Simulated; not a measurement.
**Run report: C2H8GeN2S, geometry relaxation (part 1 of 3)**

System: C2H8GeN2S.
Method: RKS BHLYP/def2-SVP.

It belongs to a series of runs on one base structure; here: end point B relaxed.

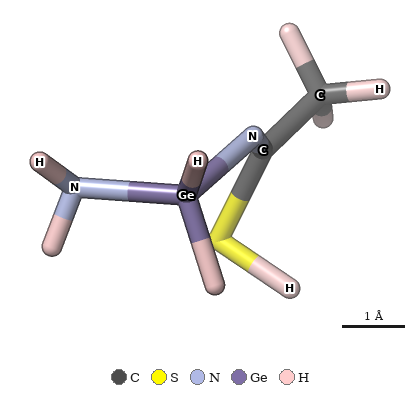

Fig. 1: The structure as given in the input (stick view, seen at a tilt). Sticks mark near contacts.

## The input
```yaml
crystal:
  periodic: [false, false, false]
  atoms:
    - { symbol: C, position_ang: [0.5636, -0.0767, 2.3597] }
    - { symbol: C, position_ang: [0.4004, 0.0748, 0.859] }
    - { symbol: S, position_ang: [1.1695, 1.4674, 0.0157] }
    - { symbol: "N", position_ang: [-0.1742, -0.8204, 0.2137] }
    - { symbol: Ge, position_ang: [-0.4953, -0.8648, -1.6435] }
    - { symbol: "N", position_ang: [-1.6274, 0.5531, -2.1334] }
    - { symbol: H, position_ang: [1.1332, 0.8145, 2.7645] }
    - { symbol: H, position_ang: [-0.4598, 0.0044, 2.794] }
    - { symbol: H, position_ang: [1.022, -0.9675, 2.6585] }
    - { symbol: H, position_ang: [2.4016, 0.7465, -0.1145] }
    - { symbol: H, position_ang: [0.8594, -0.7172, -2.3224] }
    - { symbol: H, position_ang: [-1.131, -2.1961, -2.0119] }
    - { symbol: H, position_ang: [-2.49536, 0.14848, -2.62227] }
    - { symbol: H, position_ang: [-1.14468, 1.12012, -2.84932] }
basis:
  gaussian: { orbitals: def2-SVP }
hamiltonian:
  xc: { name: BHLYP }
relax:
  f_tol: 0.015
  max_steps: 40
```

Run on 2 threads of Intel Xeon (Sapphire Rapids), 16 GiB of memory available, shared host.

Launch command:
```bash
dft run input.yaml --threads 2 --pin off --max-ram 3072MiB --backend cpu --events-out ev --progress --plain --runs-dir out
```

## What the program printed
```
The last accepted step is kept in [file] (removed where the run ends without a failure and the disk answers)
Engine: dft, x86_64-unknown-linux-gnu
Functional definition: BHLYP
  parameter a = 0.5
  exchange = (1 - a)*b88_x + a*exact_x
  correlation = lyp_c
1608 factors; integrals over basis functions are off by at most 5.0e-4 eV
mean field evaluation 1: about -72510.8241 eV, gradient 6.2e1 eV
mean field evaluation 2: about -72507.7439 eV, gradient 7.2e1 eV
mean field evaluation 4: about -72518.9498 eV, gradient 4.1e0 eV
mean field evaluation 8: about -72519.0680 eV, gradient 1.6e-1 eV
mean field evaluation 16: about -72519.0681 eV, gradient 1.7e-4 eV
mean field -72519.06805075 eV, -2665.0265956753 hartree, gradient 2.2e-5 eV, S^2 0.000000; 0 other end points of the search recorded, 0 dependent functions left out
the calculation of the forces begins
reference -72519.06825937 eV, -2665.0266033419 hartree; 41, 41 occupied and 105, 105 virtual orbitals, 1608 factors
relax step   1: F+E_penalty+E_count = -72519.06805075 eV  Δ(F+E_penalty+E_count) = +0.000e0 eV  max|allowed force component| = 3.895e0 eV/Å  Δτ_max = 0.0000 Å  (31 SCF iters, accepted)
these checks for a lower state are left out or cut short: starts, cluster_reference, orbital_swaps, neighbouring_geometries, increment
1608 factors; integrals over basis functions are off by at most 5.5e-4 eV
mean field -72519.44270229 eV, -2665.0403638655 hartree, gradient 1.9e-5 eV, S^2 0.000000; 0 other end points of the search recorded, 0 dependent functions left out
[... from here on the field's lines of each further geometry are left out, up to the last ...]
relax step   2: F+E_penalty+E_count = -72519.44270229 eV  Δ(F+E_penalty+E_count) = -3.747e-1 eV  max|allowed force component| = 1.602e0 eV/Å  Δτ_max = 0.1628 Å  (35 SCF iters, accepted)
relax step   3: F+E_penalty+E_count = -72519.54279198 eV  Δ(F+E_penalty+E_count) = -1.001e-1 eV  max|allowed force component| = 1.067e0 eV/Å  Δτ_max = 0.1095 Å  (33 SCF iters, accepted)
relax step   4: F+E_penalty+E_count = -72519.60024382 eV  Δ(F+E_penalty+E_count) = -5.745e-2 eV  max|allowed force component| = 3.679e-1 eV/Å  Δτ_max = 0.2000 Å  (33 SCF iters, accepted)
relax step   5: F+E_penalty+E_count = -72519.63804535 eV  Δ(F+E_penalty+E_count) = -3.780e-2 eV  max|allowed force component| = 6.813e-1 eV/Å  Δτ_max = 0.1951 Å  (32 SCF iters, accepted)
relax step   6: F+E_penalty+E_count = -72519.68842736 eV  Δ(F+E_penalty+E_count) = -5.038e-2 eV  max|allowed force component| = 3.536e-1 eV/Å  Δτ_max = 0.1999 Å  (33 SCF iters, accepted)
relax step   7: F+E_penalty+E_count = -72519.72400890 eV  Δ(F+E_penalty+E_count) = -3.558e-2 eV  max|allowed force component| = 2.381e-1 eV/Å  Δτ_max = 0.2000 Å  (33 SCF iters, accepted)
relax step   8: F+E_penalty+E_count = -72519.74922019 eV  Δ(F+E_penalty+E_count) = -2.521e-2 eV  max|allowed force component| = 4.681e-1 eV/Å  Δτ_max = 0.1953 Å  (33 SCF iters, accepted)
relax step   9: F+E_penalty+E_count = -72519.76473557 eV  Δ(F+E_penalty+E_count) = -1.552e-2 eV  max|allowed force component| = 5.830e-1 eV/Å  Δτ_max = 0.1946 Å  (33 SCF iters, accepted)
relax step  10: F+E_penalty+E_count = -72519.80157334 eV  Δ(F+E_penalty+E_count) = -3.684e-2 eV  max|allowed force component| = 1.291e-1 eV/Å  Δτ_max = 0.2000 Å  (33 SCF iters, accepted)
relax step  11: F+E_penalty+E_count = -72519.81084503 eV  Δ(F+E_penalty+E_count) = -9.272e-3 eV  max|allowed force component| = 3.708e-1 eV/Å  Δτ_max = 0.2000 Å  (34 SCF iters, accepted)
relax step  12: F+E_penalty+E_count = -72519.78188174 eV  Δ(F+E_penalty+E_count) = +2.896e-2 eV  max|allowed force component| = 8.425e-1 eV/Å  Δτ_max = 0.1950 Å  (34 SCF iters, rejected (line search))
relax step  13: F+E_penalty+E_count = -72519.83007847 eV  Δ(F+E_penalty+E_count) = -1.923e-2 eV  max|allowed force component| = 1.192e-1 eV/Å  Δτ_max = 0.0975 Å  (35 SCF iters, accepted)
relax step  14: F+E_penalty+E_count = -72519.83617053 eV  Δ(F+E_penalty+E_count) = -6.092e-3 eV  max|allowed force component| = 5.564e-2 eV/Å  Δτ_max = 0.1000 Å  (33 SCF iters, accepted)
relax step  15: F+E_penalty+E_count = -72519.83921292 eV  Δ(F+E_penalty+E_count) = -3.042e-3 eV  max|allowed force component| = 1.643e-1 eV/Å  Δτ_max = 0.1464 Å  (35 SCF iters, accepted)
relax step  16: F+E_penalty+E_count = -72519.84048060 eV  Δ(F+E_penalty+E_count) = -1.268e-3 eV  max|allowed force component| = 9.440e-2 eV/Å  Δτ_max = 0.0148 Å  (29 SCF iters, accepted)
relax step  17: F+E_penalty+E_count = -72519.84250961 eV  Δ(F+E_penalty+E_count) = -2.029e-3 eV  max|allowed force component| = 3.991e-2 eV/Å  Δτ_max = 0.0634 Å  (34 SCF iters, accepted)
relax step  18: F+E_penalty+E_count = -72519.84389850 eV  Δ(F+E_penalty+E_count) = -1.389e-3 eV  max|allowed force component| = 9.315e-2 eV/Å  Δτ_max = 0.1130 Å  (35 SCF iters, accepted)
relax step  19: F+E_penalty+E_count = -72519.84470193 eV  Δ(F+E_penalty+E_count) = -8.034e-4 eV  max|allowed force component| = 1.196e-1 eV/Å  Δτ_max = 0.0747 Å  (33 SCF iters, accepted)
relax step  20: F+E_penalty+E_count = -72519.84596419 eV  Δ(F+E_penalty+E_count) = -1.262e-3 eV  max|allowed force component| = 1.723e-1 eV/Å  Δτ_max = 0.0819 Å  (34 SCF iters, accepted)
relax step  21: F+E_penalty+E_count = -72519.84733136 eV  Δ(F+E_penalty+E_count) = -1.367e-3 eV  max|allowed force component| = 1.547e-1 eV/Å  Δτ_max = 0.0337 Å  (35 SCF iters, accepted)
relax step  22: F+E_penalty+E_count = -72519.84882169 eV  Δ(F+E_penalty+E_count) = -1.490e-3 eV  max|allowed force component| = 1.346e-1 eV/Å  Δτ_max = 0.0600 Å  (34 SCF iters, accepted)
relax step  23: F+E_penalty+E_count = -72519.85003607 eV  Δ(F+E_penalty+E_count) = -1.214e-3 eV  max|allowed force component| = 1.525e-1 eV/Å  Δτ_max = 0.0356 Å  (34 SCF iters, accepted)
relax step  24: F+E_penalty+E_count = -72519.84303655 eV  Δ(F+E_penalty+E_count) = +7.000e-3 eV  max|allowed force component| = 1.073e0 eV/Å  Δτ_max = 0.1619 Å  (34 SCF iters, rejected (line search))
relax step  25: F+E_penalty+E_count = -72519.85635969 eV  Δ(F+E_penalty+E_count) = -6.324e-3 eV  max|allowed force component| = 2.053e-1 eV/Å  Δτ_max = 0.0590 Å  (33 SCF iters, accepted)
relax step  26: F+E_penalty+E_count = -72519.86387353 eV  Δ(F+E_penalty+E_count) = -7.514e-3 eV  max|allowed force component| = 7.443e-1 eV/Å  Δτ_max = 0.0964 Å  (34 SCF iters, accepted)
relax step  27: F+E_penalty+E_count = -72519.87117804 eV  Δ(F+E_penalty+E_count) = -7.305e-3 eV  max|allowed force component| = 1.360e0 eV/Å  Δτ_max = 0.1440 Å  (34 SCF iters, accepted)
relax step  28: F+E_penalty+E_count = -72519.89345582 eV  Δ(F+E_penalty+E_count) = -2.228e-2 eV  max|allowed force component| = 4.313e-1 eV/Å  Δτ_max = 0.1782 Å  (33 SCF iters, accepted)
relax step  29: F+E_penalty+E_count = -72519.88012031 eV  Δ(F+E_penalty+E_count) = +1.334e-2 eV  max|allowed force component| = 3.206e-1 eV/Å  Δτ_max = 0.1699 Å  (33 SCF iters, rejected (line search))
relax step  30: F+E_penalty+E_count = -72519.91477658 eV  Δ(F+E_penalty+E_count) = -2.132e-2 eV  max|allowed force component| = 1.162e-1 eV/Å  Δτ_max = 0.0849 Å  (34 SCF iters, accepted)
relax step  31: F+E_penalty+E_count = -72519.90635010 eV  Δ(F+E_penalty+E_count) = +8.426e-3 eV  max|allowed force component| = 3.704e-1 eV/Å  Δτ_max = 0.0965 Å  (33 SCF iters, rejected (line search))
relax step  32: F+E_penalty+E_count = -72519.91800381 eV  Δ(F+E_penalty+E_count) = -3.227e-3 eV  max|allowed force component| = 4.386e-2 eV/Å  Δτ_max = 0.0475 Å  (34 SCF iters, accepted)
relax step  33: F+E_penalty+E_count = -72519.91856803 eV  Δ(F+E_penalty+E_count) = -5.642e-4 eV  max|allowed force component| = 4.676e-2 eV/Å  Δτ_max = 0.0340 Å  (35 SCF iters, accepted)
relax step  34: F+E_penalty+E_count = -72519.91880468 eV  Δ(F+E_penalty+E_count) = -2.366e-4 eV  max|allowed force component| = 3.721e-2 eV/Å  Δτ_max = 0.0328 Å  (35 SCF iters, accepted)
relax step  35: F+E_penalty+E_count = -72519.91904619 eV  Δ(F+E_penalty+E_count) = -2.415e-4 eV  max|allowed force component| = 1.851e-2 eV/Å  Δτ_max = 0.0140 Å  (29 SCF iters, accepted)
relax step  36: F+E_penalty+E_count = -72519.91935193 eV  Δ(F+E_penalty+E_count) = -3.057e-4 eV  max|allowed force component| = 2.744e-2 eV/Å  Δτ_max = 0.0302 Å  (35 SCF iters, accepted)
relax step  37: F+E_penalty+E_count = -72519.91966464 eV  Δ(F+E_penalty+E_count) = -3.127e-4 eV  max|allowed force component| = 3.933e-2 eV/Å  Δτ_max = 0.0506 Å  (35 SCF iters, accepted)
relax step  38: F+E_penalty+E_count = -72519.91983067 eV  Δ(F+E_penalty+E_count) = -1.660e-4 eV  max|allowed force component| = 2.366e-2 eV/Å  Δτ_max = 0.0305 Å  (35 SCF iters, accepted)
relax step  39: F+E_penalty+E_count = -72519.91992679 eV  Δ(F+E_penalty+E_count) = -9.612e-5 eV  max|allowed force component| = 1.857e-2 eV/Å  Δτ_max = 0.0137 Å  (28 SCF iters, accepted)
the calculation of the forces begins
reference -72519.92016966 eV, -2665.0579104676 hartree; 41, 41 occupied and 105, 105 virtual orbitals, 1608 factors
relax step  40: F+E_penalty+E_count = -72519.91996542 eV  Δ(F+E_penalty+E_count) = -3.863e-5 eV  max|allowed force component| = 1.176e-2 eV/Å  Δτ_max = 0.0093 Å  (28 SCF iters, accepted)
```

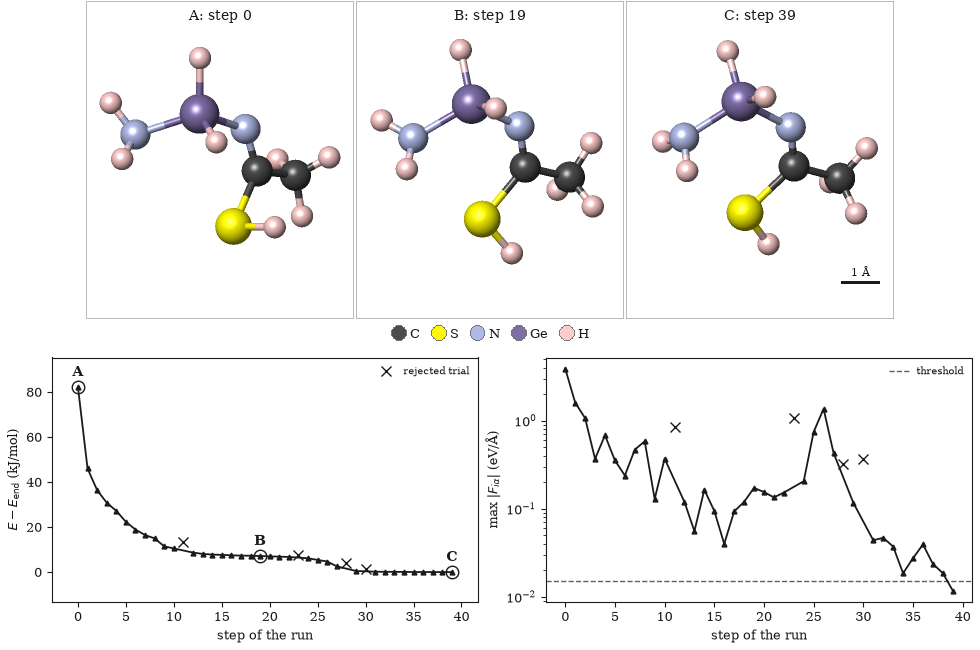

Fig. 2: Frames of the relaxation (ball-and-stick view, seen at a tilt) above the curves, on which the letters mark them (the first geometry is step 0 here and step 1 in the log).

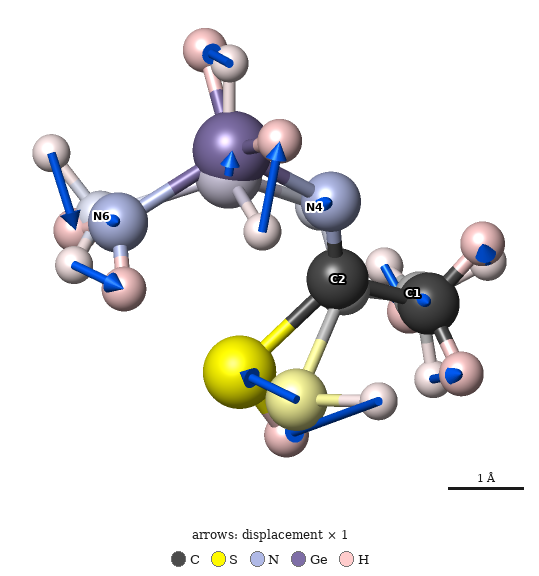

Fig. 3: Start (faint) and end (solid) with the displacements as blue arrows, at true length (ball-and-stick view, seen at a tilt). The two geometries are laid on each other by the best rigid fit. Over 39 geometry steps the energy falls by 82.2 kJ/mol. The largest force component goes from 3.9 to 0.012 eV/Å. The line search rejected the trial steps at points 11, 23, 28, 30 (counted from 0) and went back. H10 moves most after the best rigid fit: 2.83 Å. By element the largest moves are H 2.83 Å, S 1.15 Å, N 0.82 Å, C 0.44 Å, Ge 0.35 Å. Among the contacts that change: S3–H10 1.433 → 1.340 Å, N6–H13 1.075 → 1.009 Å, Ge5–N6 1.879 → 1.823 Å, C1–H9 1.045 → 1.090 Å. Among the angles that change: Ge5–N6–H14 108.3° → 116.7°, Ge5–N6–H13 108.7° → 116.8°, N4–Ge5–N6 110.0° → 117.5°. (Atoms are counted from 1 in the order of the input.)

```
1608 factors; integrals over basis functions are off by at most 6.7e-4 eV
mean field -72519.91996542 eV, -2665.0579029620 hartree, gradient 2.0e-5 eV, S^2 0.000000; 1 other end points of the search recorded, 0 dependent functions left out
the calculation of the forces begins
reference -72519.92016966 eV, -2665.0579104676 hartree; 41, 41 occupied and 105, 105 virtual orbitals, 1608 factors
Total energy: -72519.92016966 eV, -2665.0579104676 hartree
Atom 0 at     0.919710    -0.148332     2.082178 Å, force     0.002722    -0.002301     0.003905 eV/Å
Atom 1 at     0.350039    -0.018469     0.695630 Å, force     0.001926     0.010459     0.003829 eV/Å
Atom 2 at     0.155296     1.698831     0.127610 Å, force     0.001367    -0.011764     0.003090 eV/Å
Atom 3 at     0.041877    -1.008148     0.005606 Å, force    -0.003073     0.005174    -0.004710 eV/Å
Atom 4 at    -0.662769    -1.195820    -1.692490 Å, force     0.000985    -0.001696     0.001875 eV/Å
Atom 5 at    -1.020122     0.327077    -2.629378 Å, force     0.005121    -0.000318    -0.002136 eV/Å
Atom 6 at     1.909825     0.313575     2.136306 Å, force    -0.005082    -0.001948    -0.000334 eV/Å
Atom 7 at     0.276399     0.352985     2.811130 Å, force     0.002846    -0.002316    -0.003144 eV/Å
Atom 8 at     0.996775    -1.206608     2.330132 Å, force    -0.001132     0.006682    -0.002289 eV/Å
Atom 9 at     0.628358     2.294932     1.230378 Å, force    -0.001049    -0.001633    -0.001256 eV/Å
Atom 10 at     0.378081    -1.993475    -2.471930 Å, force    -0.002649     0.000480    -0.000422 eV/Å
Atom 11 at    -1.975634    -1.948766    -1.501066 Å, force     0.002414     0.001586    -0.001234 eV/Å
Atom 12 at    -1.747334     0.923801    -2.265837 Å, force    -0.001130    -0.000138     0.001994 eV/Å
Atom 13 at    -0.228539     0.895016    -2.890459 Å, force    -0.003266    -0.002266     0.000831 eV/Å
Dipole moment:     0.140111     0.345488     0.321303 e Å
```

## Trajectory as extended XYZ (Å, eV, eV/Å), 34 of the 40 frames kept, from step=1 to step=40
```
14
Properties=species:S:1:pos:R:3:forces:R:3 step=1 energy=-72519.06805
C     0.5636   -0.0767    2.3597   -0.9520   3.8947   0.0736
C     0.4004    0.0748    0.8590    0.1670  -1.3630   0.1126
S     1.1695    1.4674    0.0157    2.0956  -0.1723  -0.2079
N    -0.1742   -0.8204    0.2137   -0.9160  -0.5740  -0.6549
Ge   -0.4953   -0.8648   -1.6435   -0.0787   1.0133   0.5129
N    -1.6274    0.5531   -2.1334   -0.9649  -1.2993  -1.6311
H     1.1332    0.8145    2.7645   -0.4995  -1.1549  -0.3150
H    -0.4598    0.0044    2.7940    0.6595  -0.3181  -0.1353
H     1.0220   -0.9675    2.6585    0.6941  -1.6495   0.2665
H     2.4016    0.7465   -0.1145   -1.6080   1.1528   0.1737
H     0.8594   -0.7172   -2.3224    0.1558  -0.0677  -0.1883
H    -1.1310   -2.1961   -2.0119   -0.1216  -0.1296   0.1968
H    -2.4954    0.1485   -2.6223    1.8613   1.0025   1.1057
H    -1.1447    1.1201   -2.8493   -0.4924  -0.3348   0.6909
14
Properties=species:S:1:pos:R:3:forces:R:3 step=2 energy=-72519.44270
C     0.5421   -0.0534    2.3350    0.3294   0.8110  -0.1204
C     0.4877   -0.0175    0.8154   -1.6019  -0.3609   0.2294
S     1.1871    1.4819    0.0395    1.0994  -0.3763  -0.2948
N    -0.2146   -0.8507    0.1883    0.8270   0.3179   0.1511
Ge   -0.4754   -0.8677   -1.6569   -0.3866   0.2680   0.1747
N    -1.6322    0.5091   -2.1185    0.1287  -0.3267  -0.9615
H     1.1628    0.7649    2.7416   -0.2194  -0.4405  -0.1767
H    -0.4783    0.0758    2.7260    0.2214  -0.1316  -0.1423
H     0.9301   -1.0066    2.6735    0.0207  -0.3167   0.1136
H     2.4275    0.9065   -0.0994   -0.6212   0.5284   0.0898
H     0.8722   -0.7754   -2.3847   -0.0349  -0.0074   0.0011
H    -1.1625   -2.2112   -1.9160    0.0136   0.0454  -0.0494
H    -2.4517    0.1548   -2.6283    0.5351   0.2586   0.4572
H    -1.1728    1.1762   -2.7478   -0.3111  -0.2692   0.5281
```

Timing: the BHLYP/def2-SVP relaxation behind this (14 atoms in its input) took 3.2 min of wall time on 2 threads of Intel Xeon Platinum 8488C (Sapphire Rapids). The machine was shared, so the time is rough. The program was a development build.
